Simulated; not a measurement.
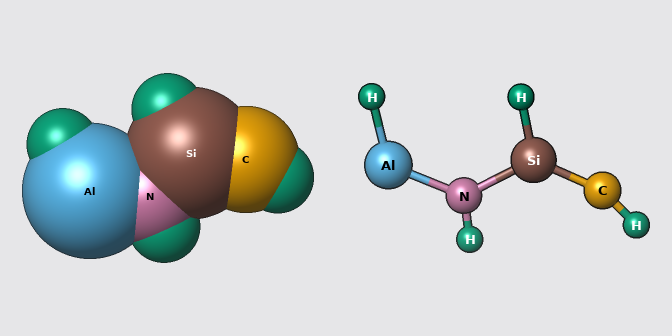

The same structure drawn twice, from different directions.

The geometry was computed by an optimisation with PBE0-D4/def2-TZVP. No frequency run is at hand to confirm it as a minimum.

Description:

The molecule is CH4AlNSi. All atoms lie on one plane. Coordination: 1 C bent; 1 Si trigonal planar; 1 N trigonal planar; 1 Al bent.

Time and hardware: the PBE0-D4/def2-TZVP run behind this (8 atoms in its input) took 34 s of wall time on 2 threads of Arm Neoverse V1. The host was shared, so the time is rough. The program was a development build.
